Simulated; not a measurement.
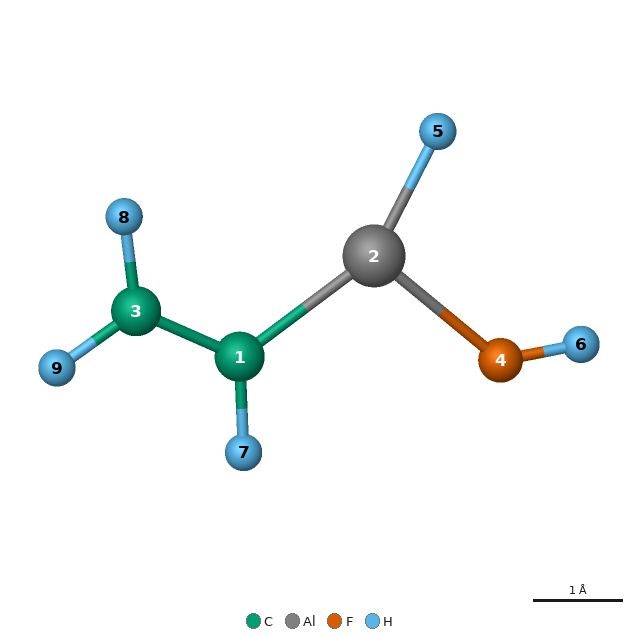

Atoms carry their numbers in the input. The species has charge +1 and is a spin singlet. The computed structure is the end point of a PBE-D4/def2-SVP optimisation. No frequency run is at hand to confirm it as a minimum.

Which atoms are bonded, and how long are the bonds?

```json
{"bond": "C1–Al2", "length (Å)": "1.903"}
{"bond": "C1–C3", "length (Å)": "1.358"}
{"bond": "C1–H7", "length (Å)": "1.106"}
{"bond": "Al2–F4", "length (Å)": "1.974"}
{"bond": "Al2–H5", "length (Å)": "1.573"}
{"bond": "C3–H8", "length (Å)": "1.105"}
{"bond": "C3–H9", "length (Å)": "1.105"}
{"bond": "F4–H6", "length (Å)": "0.954"}
```

Run time: the run behind this (9 atoms in its input) took 71 s on 2 threads of Arm Neoverse V2. The host was shared, and the program was a development build.
